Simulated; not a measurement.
# N₂ on a two-dimensional sheet of GaSb of the honeycomb type: a line through a two-coordinate scan, part 2 of 3

How does the energy of N₂ on a two-dimensional sheet of GaSb of the honeycomb type (2 atoms of substrate and one adsorbate in a 1 × 1 cell) vary with tilt of the N3-N4 axis from the surface normal, at height of N3 above the plane of Ga1 = 3.19 Å?

DFT PBE+D3(BJ), scalar-relativistic, plane waves, PAW. The steps go on from the part before.

### Step 7. Grid point (45°, 3.19 Å)

The input, input.yaml:

```yaml
crystal:
  lattice:
    - [4.3491655207, 0.0, 0.0]
    - [-2.1745827604, 3.7664878262, 0.0]
    - [0.0, 0.0, 18.7051453226]
  atoms:
    - { symbol: Ga, position: [0.3333333333, 0.6666666667, 0.2515428371] }
    - { symbol: Sb, position: [0.6666666667, 0.3333333333, 0.2138449037] }
    - { symbol: "N", position: [0.3333333333, 0.6666666667, 0.4220841478] }
    - { symbol: "N", position: [0.5154279423, 0.6666666667, 0.4644232786] }
basis:
  ecutwfc: 420
kpoints:
  mp_grid: { grid: [6, 6, 1] }
hamiltonian:
  xc: pbe
  pseudopotentials: { kind: paw, paw: { folder: soft_1 } }
  dispersion: d3bj
scf:
  occupations: { method: gaussian, width: 0.05 }
output:
  forces: true
  eigenvalues: true
efield:
  axis: 3
  dipole_correction: true
  ramp_width: 0.04
```

Command:

```sh
$ dft run input.yaml --threads 1 --pin off --max-ram 3072MiB --backend cpu --events-out ev --progress --plain --runs-dir out
```

Log (excerpt; [...] marks lines left out):

```text
[...]
SCF converged after 10 iterations
Free energy (F): -11035.557995 eV
[...]
E sigma→0 (E₀):  -11035.557995 eV
Fermi energy:    -1.356063 eV
Dipole field:    D = 0.037095 V/Å  (p = 0.062813 e·Å, saw-weighted, corrected)
Work function:   Φ+ = 4.0047 eV   Φ− = 4.6985 eV
Levels:          The Fermi level and band energies are counted from a zero that moves with the ramp; work functions are not
[...]
--- Forces (eV/Å), atoms counted from 1 ---
  atom   1  Ga    -0.00994558     0.00042946    -0.00261072
  atom   2  Sb    -0.00529632    -0.00519960    -0.01946669
  atom   3  N      1.62115386     0.00272900     1.64212554
  atom   4  N     -1.60592266     0.00204146    -1.62001751
[...]
--- Band table (eV; the first three rows and the last of 20) ---
[... band rows left out ...]
[...]
```

Wall time 16 s (1 thread of Arm Neoverse V1, shared host); peak memory 0.47 GiB.

From the log: gap on the mesh 0.93 eV; ionisation potential 4.47 eV (top face), 5.16 eV (bottom face); electron affinity 3.54 eV (top face), 4.23 eV (bottom face); dipole along +c 0.063 e·Å per cell.

### Step 8. Grid point (75°, 3.19 Å)

input.yaml: that of step 7 with these lines changed.

```diff
@@ -9,3 +9,3 @@
     - { symbol: "N", position: [0.3333333333, 0.6666666667, 0.4220841478] }
-    - { symbol: "N", position: [0.5154279423, 0.6666666667, 0.4644232786] }
+    - { symbol: "N", position: [0.5820791951, 0.6666666667, 0.4375813452] }
 basis:
@@ -23,2 +23,6 @@
   eigenvalues: true
+  write_density: true
+  write_potential: true
+  elf: true
+  volumetric_format: npy
 efield:
```

Command:

```sh
$ dft run input.yaml --threads 1 --pin off --max-ram 3072MiB --backend cpu --events-out ev --progress --plain --runs-dir out
```

Log:

```text
Warning: RAYON_NUM_THREADS=1 ignored (pool sized by the plan → 1); use --threads N
Engine: dft, aarch64-unknown-linux-gnu
Pseudopotentials: kind: paw
Pseudopotential: Ga, paw, valence charge 13, recommended cutoff 420 eV (normal), <dir>
Pseudopotential: Sb, paw, valence charge 15, recommended cutoff 420 eV (normal), <dir>
Pseudopotential: N, paw, valence charge 5, recommended cutoff 420 eV (normal), <dir>
Functional definition: PBE
  parameter kappa = 0.804
  parameter beta = 0.06672455060314922
  exchange = pbe_x(kappa = kappa, mu = beta*pi^2/3)
  correlation = pbe_c(beta = beta)
Crystal: 4 atoms, lattice volume = 306.410 Å³
Basis set: ecut = 420 eV, 6021 PW (Γ), exchange–correlation on 60×60×256 points (8 copies of the dense FFT grid, shifted against one another)
Bands: 23, of which v1, the nominal top of the filled ones, is band 19 counted from 1 (18 counted from 0)
Symmetry: 1 space group operations
Space group: P1 (ITA 1), of the structure as read, at distance tolerance 6.7e-5 Å
k-points: 20 of 36 (time reversal used)
Non-local potential: Ga, projectors of the file, l = 0: 2, l = 1: 2, l = 2: 3, l = 3: 1
Non-local potential: Sb, projectors of the file, l = 0: 2, l = 1: 2, l = 2: 2, l = 3: 1
Non-local potential: N, projectors of the file, l = 0: 2, l = 1: 2, l = 2: 1
PAW form: soft (Blöchl's): semilocal exchange-correlation on the pseudo side does not see the compensation charge
PAW one-centre angular grid: Ga, 590 points (default); XC on 64 Gauss nodes
PAW one-centre angular grid: Sb, 590 points (default); XC on 64 Gauss nodes
PAW one-centre angular grid: N, 110 points (default); XC on 64 Gauss nodes
Initial wavefunctions: pseudopotential atomic-orbital guess
Functional: x = pbe(κ = 0.804, μ = 0.2195149727645171), c = pbe(β = 0.06672455060314922)
SCF iter   1: F=—  HF=-11036.325793 eV  |F-HF|=—  |Δ(HF+E_count)|=         —  Δρ=3.58e-2  dr2=2.36e0  ethr=3.10e-3  p=0.000 e·Å  D=1.43e-7 V/Å  ΔV_dip=-0.00 eV  dr2_dipole=1.81e-2  V_vac-E_F(+/−)=5.46/5.46 eV  ⟨swp⟩=7.2  Hψ=2479  notcnv=0
efield: sawtooth ramp at fractional position 0.8057 (placed from the atoms, in the widest stretch of the axis that holds none; the zero of the levels goes with the place), width 0.0400; the density the first Hamiltonian is built on has a dipole p = 0.000 e·Å; the dipole correction subtracts the counter field D = 1.43e-7 V/Å, which shifts the + side's vacuum level by -0.00 eV against the − side's; the planar-averaged density in the ramp window peaks in size at 3.0e-6 e/Å³
preconditioner: auto → Resta (q_TF=auto, 1.927 Å⁻¹)  ε∞=1.9  [insulator: Δε(μ)=0.905 eV  Ē_g=11.338 eV  σ=0.050 eV  W_gap=1.00  n_scr=40 (ndim 8)  ℏωp=10.8 eV  f_vac=0.602  D(μ)=0.00/eV (n_scr^D=0)  ε∞_Penn≈1.9  vacuum switching on, ρ_ref=9.3e-3 e/Å³]
SCF iter   2: F=—  HF=-11035.628986 eV  |F-HF|=—  |Δ(HF+E_count)|=   6.97e-1  Δρ=1.57e-2  dr2=3.80e-1  ethr=3.10e-3  p=0.074 e·Å  D=4.36e-2 V/Å  ΔV_dip=-0.82 eV  dr2_dipole=4.74e-3  V_vac-E_F(+/−)=4.49/5.31 eV  ⟨swp⟩=3.0  Hψ=1058  notcnv=0
SCF iter   3: F=—  HF=-11035.566812 eV  |F-HF|=—  |Δ(HF+E_count)|=   6.22e-2  Δρ=4.46e-3  dr2=1.55e-1  ethr=1.00e-3  p=0.010 e·Å  D=6.13e-3 V/Å  ΔV_dip=-0.11 eV  dr2_dipole=2.77e-2  V_vac-E_F(+/−)=4.44/4.56 eV  ⟨swp⟩=3.2  Hψ=901  notcnv=0
SCF iter   4: F=—  HF=-11035.532002 eV  |F-HF|=—  |Δ(HF+E_count)|=   3.48e-2  Δρ=1.72e-3  dr2=7.88e-3  ethr=4.07e-4  p=0.074 e·Å  D=4.37e-2 V/Å  ΔV_dip=-0.82 eV  dr2_dipole=5.69e-4  V_vac-E_F(+/−)=3.99/4.81 eV  ⟨swp⟩=3.9  Hψ=1049  notcnv=0
SCF iter   5: F=—  HF=-11035.531617 eV  |F-HF|=—  |Δ(HF+E_count)|=   3.85e-4  Δρ=4.35e-4  dr2=4.18e-4  ethr=2.07e-5  p=0.067 e·Å  D=3.95e-2 V/Å  ΔV_dip=-0.74 eV  dr2_dipole=3.55e-6  V_vac-E_F(+/−)=3.98/4.71 eV  ⟨swp⟩=2.0  Hψ=566  notcnv=0
SCF iter   6: F=—  HF=-11035.531672 eV  |F-HF|=—  |Δ(HF+E_count)|=   5.54e-5  Δρ=2.12e-4  dr2=1.24e-4  ethr=1.10e-6  p=0.068 e·Å  D=4.03e-2 V/Å  ΔV_dip=-0.75 eV  dr2_dipole=3.07e-7  V_vac-E_F(+/−)=3.95/4.71 eV  ⟨swp⟩=2.0  Hψ=740  notcnv=0
SCF iter   7: F=—  HF=-11035.531712 eV  |F-HF|=—  |Δ(HF+E_count)|=   4.01e-5  Δρ=1.36e-4  dr2=5.62e-5  ethr=3.25e-7  p=0.068 e·Å  D=4.04e-2 V/Å  ΔV_dip=-0.76 eV  dr2_dipole=1.37e-9  V_vac-E_F(+/−)=3.95/4.71 eV  ⟨swp⟩=2.0  Hψ=734  notcnv=0
SCF iter   8: F=—  HF=-11035.531771 eV  |F-HF|=—  |Δ(HF+E_count)|=   5.92e-5  Δρ=2.43e-5  dr2=1.81e-6  ethr=1.48e-7  p=0.068 e·Å  D=4.04e-2 V/Å  ΔV_dip=-0.76 eV  dr2_dipole=4.84e-9  V_vac-E_F(+/−)=3.95/4.70 eV  ⟨swp⟩=2.0  Hψ=714  notcnv=0
SCF iter   9: F=—  HF=-11035.531773 eV  |F-HF|=—  |Δ(HF+E_count)|=   1.83e-6  Δρ=8.77e-6  dr2=2.06e-7  ethr=4.78e-9  p=0.068 e·Å  D=4.04e-2 V/Å  ΔV_dip=-0.76 eV  dr2_dipole=4.27e-10  V_vac-E_F(+/−)=3.95/4.70 eV  ⟨swp⟩=2.0  Hψ=608  notcnv=0
SCF iter  10: F=-11035.531773 eV  HF=-11035.531773 eV  |F-HF|=4.23e-9  |Δ(HF+E_count)|=   3.88e-7  Δρ=1.67e-6  dr2=1.30e-8  ethr=2.63e-10  p=0.068 e·Å  D=4.04e-2 V/Å  ΔV_dip=-0.75 eV  dr2_dipole=5.26e-11  V_vac-E_F(+/−)=3.95/4.70 eV  ⟨swp⟩=11.7  Hψ=3620  notcnv=0
SCF 1 converged in 10 iterations: F = -11035.531773 eV  dr2 = 1.30e-8
WARN: The output density's exchange-correlation potential varies sharply where the density is thin. Do not read a vacuum level from v_tot or v_xc, or from such a field of the output density. On a cell that repeats whose density bears no net charge and no dipole along the vacuum's axis use v_es (v_loc + v_h of the components); under efield.dipole_correction with no amplitude use v_es + v_field, which holds any external_charges[].barrier, or the levels of the report's work_function block, which leave it out; under a non-zero efield.amplitude the vacuum is tilted and has no level; on a cell that repeats and bears such a dipole with no correction it is tilted too, and efield.dipole_correction with no amplitude gives each side of its ramp a level where efield: is served; in a cell that repeats whose density bears a net charge (total_charge, or a fill off its count) it is curved and has none; of a slab under crystal.periodic whose density bears no net charge use v_es, which has a level on each side, short of where the two are joined; of another it falls or rises all the way out and has none; of a slab beside external_charges read slab_vacuum_level instead, which it has where they leave it neutral. The grid or the basis barely resolves most such structure, and the values can differ between equally converged runs; as a rule a tighter scf.convergence.dr2_threshold does not remove it. Where the density itself ripples (under the LDA too) a higher basis.ecutwfc lessens it. The files hold the spikes' plane waves up to the density's cutoff. Files: v_tot_of_output_density and the like, and their columns of v_z.tsv (output.write_potential); v_xc_of_output_density and the like, and their columns of v_comp_z.tsv (output.write_potential_components). Measured: with its Gaussian average of σ = 0.25 Å subtracted twice, the exchange-correlation potential is over 0.1 eV at 115 of the grid points where the equally averaged density (valence and model cores) is under 1e-3 e/Å³, and 0.368 eV at the most among them, at an averaged density of 9.2e-4 e/Å³. The input density's (outcome.potential() and, of a run that writes arrays, v_tot and v_xc) is over 0.1 eV, so measured, at 110 points of its own thin density, 0.369 eV at the most. See output.write_potential in the manual, Limitations
SCF converged after 10 iterations
Free energy (F): -11035.531773 eV
Harris-Foulkes:  -11035.531773 eV  (|F-HF|=4.23e-9)
Internal energy: -11035.531773 eV  (E = F + TS)
E sigma→0 (E₀):  -11035.531773 eV
Fermi energy:    -1.377626 eV
Dipole field:    D = 0.040355 V/Å  (p = 0.068334 e·Å, saw-weighted, corrected)
Work function:   Φ+ = 3.9475 eV   Φ− = 4.7023 eV
Levels:          The Fermi level and band energies are counted from a zero that moves with the ramp; work functions are not
--- Per-component energies (eV) ---
  E_band       = -631.160520
  E_kinetic    = 517.889261
  E_local      = -16449.357439  (includes V_loc(G=0)·N_el)
  E_nonlocal   = 369.256033
  E_hartree    = 8008.908839
  E_xc         = -273.978563
  E_vxc        = -287.351489  (∫ρ·V_xc dr)
  E_paw        = -6788.867740  (= ΣΔE_a)
  E_vpaw       = -800.622846  (= ΣTr[D̂ρ^β])
  E_aug_tail   = 0.001550  (compensation charges beyond the density's cutoff)
  E_efield     = 0.001379  (sawtooth field / dipole correction)
  E_vefield    = 1.211288  (∫n·V_field dr)
  E_ewald      = 3581.031083
  E_disp       = -0.416175  (pairwise vdW)
  E_smearing   = -0.000000  (= −TS)
  E_closure    = 0.000000  (closes the sum)
  Σ components = -11035.531773   (vs F -11035.531773, Δ=0.00e0)
--- Forces (eV/Å), atoms counted from 1 ---
  atom   1  Ga    -0.03353894     0.00232224    -0.05257006
  atom   2  Sb     0.01177151    -0.00890922    -0.02489899
  atom   3  N      2.23543260     0.00807819     0.57166633
  atom   4  N     -2.21366972    -0.00149248    -0.49416674
  max |Σ_I F_I| component: 3.06e-5 eV/Å
--- Band table (eV; the first three rows and the last of 20) ---
  k-point 0: bands = ["-29.8657", "-29.8652", "-29.8219", "-29.8198", "-29.8192", "-25.2464", "-16.4145", "-16.3567", "-16.3559", "-16.2890", "-16.2881", "-11.7836", "-10.7781", "-8.8692", "-8.6802", "-7.9766", "-4.2798", "-1.8443", "-1.8414", "-0.9146", "0.4450", "0.4579", "1.6536"]
  k-point 1: bands = ["-29.8658", "-29.8643", "-29.8212", "-29.8199", "-29.8194", "-25.2438", "-16.4097", "-16.3603", "-16.3565", "-16.2910", "-16.2839", "-11.5392", "-10.7906", "-8.8605", "-8.7627", "-7.9189", "-4.7608", "-3.1528", "-2.2866", "0.2029", "0.5267", "0.6343", "1.6861"]
  k-point 2: bands = ["-29.8663", "-29.8622", "-29.8206", "-29.8199", "-29.8194", "-25.2385", "-16.3999", "-16.3686", "-16.3572", "-16.2963", "-16.2745", "-10.9045", "-10.7885", "-8.8973", "-8.8466", "-7.8410", "-6.5240", "-2.9254", "-2.8823", "-0.1749", "0.5235", "0.7430", "1.1502"]
  k-point 19: bands = ["-29.8662", "-29.8615", "-29.8213", "-29.8192", "-29.8190", "-25.2335", "-16.3936", "-16.3737", "-16.3578", "-16.2996", "-16.2694", "-11.1820", "-10.3166", "-8.8771", "-8.7628", "-7.5936", "-7.2418", "-3.1791", "-2.4386", "-0.5657", "0.1454", "0.3548", "0.6866"]
```

Run time: 18 s. Hardware: 1 thread of Arm Neoverse V1, shared host; peak memory 0.46 GiB.

Read from this run: gap on the mesh 0.93 eV; ionisation potential 4.41 eV (top face), 5.17 eV (bottom face); electron affinity 3.48 eV (top face), 4.24 eV (bottom face); dipole along +c 0.068 e·Å per cell.

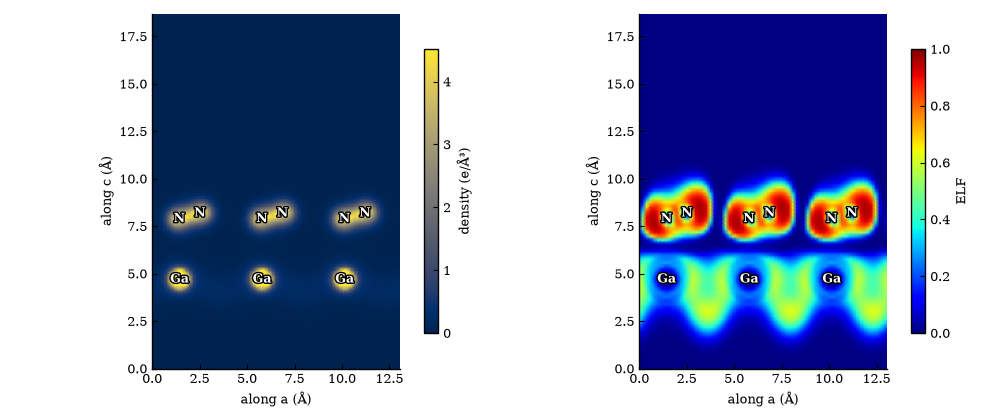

Density (left) and ELF (right) in a lattice plane of the grid's cell (edges 4.35 and 18.71 Å, at 0.667 of the third edge), which holds Ga and N. Only atoms in the plane are labelled; the density scale stops at 4.52 e/Å³. Both are smooth fields of the valence electrons: close to the nuclei they are not physical.

The highest ELF values outside the cores: 0.97 beside N, off the lines to its neighbours, 0.7 Å from N; 0.85 on the N–N line, 0.6 Å from N; 0.85 between the atoms, 0.6 Å from N.

(Continued in part 3 of 3.)
